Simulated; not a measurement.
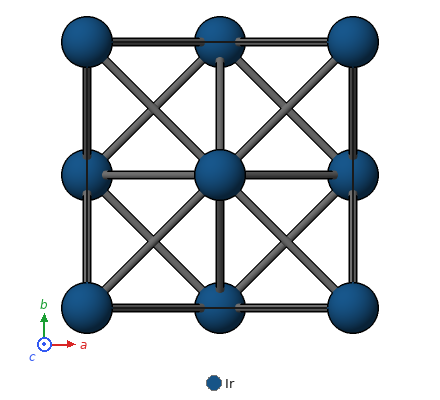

Ir (Fm-3m, No. 225): the input geometry of an electronic-structure calculation (not necessarily at equilibrium).

```
CELL_PARAMETERS angstrom
3.93680 0.00000 0.00000
0.00000 3.93680 0.00000
0.00000 0.00000 3.93680
ATOMIC_POSITIONS crystal
Ir 0.00000 0.00000 0.00000
Ir 0.00000 0.50000 0.50000
Ir 0.50000 0.00000 0.50000
Ir 0.50000 0.50000 0.00000
```

> What will a dark-field STEM-like image along [001] show? The image is simulated as a sum over atoms of Z^1.8, blurred by a 1.14 Å probe (no channelling). Shot noise and a slight drift were added.

The columns repeat on a square net with a repeat of 1.97 Å (plane group p4mm). All columns are alike (Ir). The shortest distance between visible columns is 1.97 Å in projection. Along the beam the structure repeats every 3.94 Å (by the cell; the image doesn't show it).

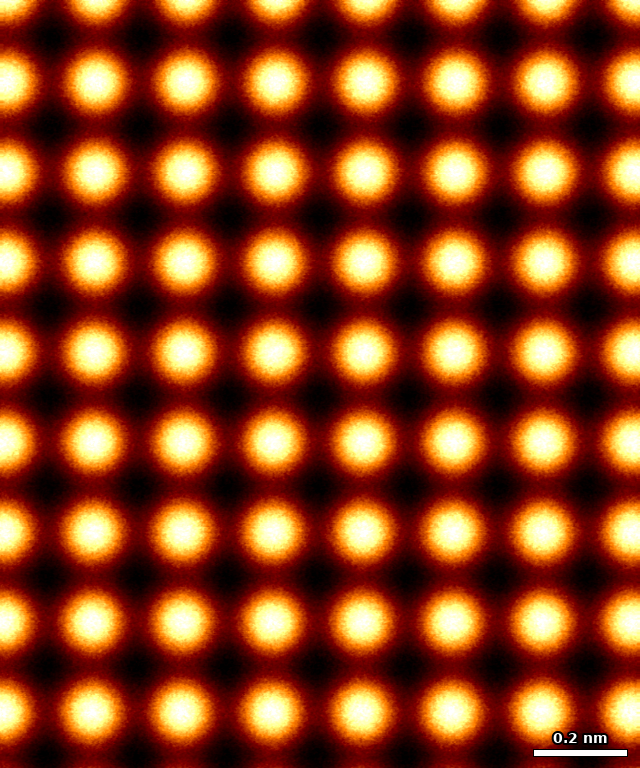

The simulated image.

Time and hardware: a run of the calculation behind this took 3.1 s of wall time on 4 threads (processor not recorded). The program was a development build.
